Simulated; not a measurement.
The calculation's input:

```
crystal:
  periodic: [false, false, false]
  atoms:
    - {symbol: C, position_ang: [-0.725484, 0.023837, -0.661840]}
    - {symbol: Si, position_ang: [0.891555, 0.865977, -0.136778]}
    - {symbol: Si, position_ang: [-0.068105, -0.907944, 0.854521]}
    - {symbol: H, position_ang: [-1.644068, 0.592461, -0.533364]}
    - {symbol: H, position_ang: [-0.720488, -0.508852, -1.610437]}
    - {symbol: H, position_ang: [0.767024, 2.234031, 0.418590]}
    - {symbol: H, position_ang: [2.037730, 0.718162, -1.064124]}
    - {symbol: H, position_ang: [0.410767, -2.289862, 0.616829]}
    - {symbol: H, position_ang: [-0.860531, -0.774310, 2.099404]}
basis:
  gaussian: {orbitals: def2-TZVPP}
hamiltonian: {xc: pbe0, dispersion: d4}
output: {orbitals: {seedname: orbitals}}
```

Run with:

```sh
dft run in.yaml --threads 2 --pin off --events-out ev --progress --plain --max-ram 4352MiB
```

Geometry: PBE0-D4/def2-TZVP.

Theory: RKS PBE0-D4/def2-TZVPP.

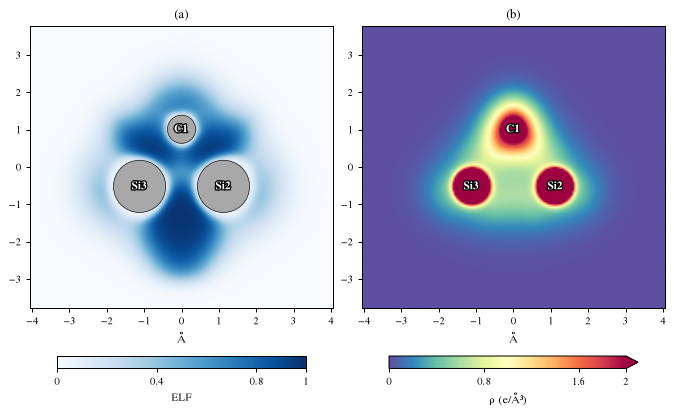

CH6Si2 (SMILES C1[SiH2][SiH2]1). (a) electron localisation function; (b) electron density on the plane of atoms C1, Si2 and Si3. Grey discs cover the atomic cores in the ELF map.

Interpret the plot.

- Atoms in the plane: C and Si.
- C–Si (1.90 Å): ρ at the midpoint is about 0.88 e/Å³; the ELF peaks at about 0.90 between the atoms; a covalent bond.
- Si–Si (2.25 Å): ρ is about 0.59 e/Å³ halfway; the ELF peaks at about 0.80 between the atoms, as expected for localised, covalent bonding.

Time and hardware: the PBE0-D4/def2-TZVPP single point behind this (9 atoms in its input) took 3 s (wall time) on 2 threads of AMD EPYC 7B13. The host was shared with other jobs. The program was a development build.
